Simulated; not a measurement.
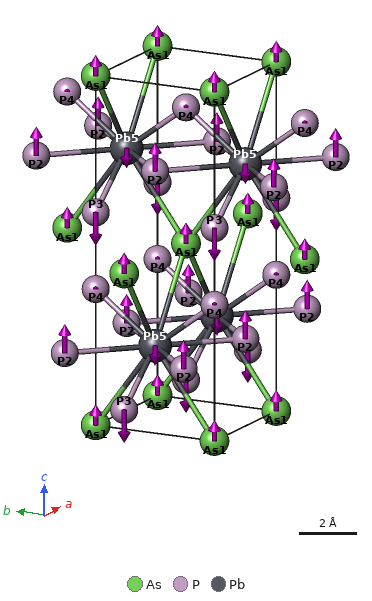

This is a relaxation of solid AsP$_{3}$Pb (built on the YAl3Ag-119 type type). The starting structure is drawn; purple arrows show the displacements (the part carried along by the change of the cell is left out), at their true length.

A ball-and-stick model of the larger cell on standard axes (2 times the calculation's cell), seen from a free direction.

Method: DFT, PBEsol, plane waves, PAW. Settings: plane-wave cutoff 420 eV; k-point mesh 6 × 6 × 6; occupations fermi dirac; smearing width 0.03 eV; no spin polarisation; cell and atoms relaxed; force threshold 0.01 eV/Å; at most 120 steps.

Question: Describe the change and its energy.

Answer: P3 moves most relative to the cell: 1.23 Å along −c. By element the largest moves are P 1.23 Å, As 0.78 Å, Pb 0.74 Å. The drawn cell changes as follows: a 4.750 → 3.520 Å (−25.9 %), b 4.770 → 3.678 Å (−22.9 %), c 12.852 → 16.230 Å (+26.3 %); the volume changes by −27.9 %. Near-neighbour distances that change, for instance: P2–P3 2.989 → 4.928 Å, As1–Pb5 3.995 → 5.843 Å, As1–P3 3.648 → 2.555 Å, As1–Pb5 (another image) 4.002 → 3.138 Å. New near contacts form, among them: P2–P4 (2.98 → 2.20 Å), P3–P4 (2.82 → 2.22 Å). The space group stays Imm2 (No. 44). After 22 accepted moves (25 points after the start) the energy has fallen by 941 meV per atom. The largest force component goes from 0.07 to 0.0058 eV/Å. The pressure goes from −11.10 to 0.00 GPa. The line search rejected the trial step at point 15 of the run, counted from 0. At 2 points the geometry stayed and the basis and grid were re-selected for the new cell (energy shift of 8.0 meV per atom at most each time). Cost: 3.7 min on 2 threads of Arm Neoverse V2 (shared host), peak memory 0.46 GiB.
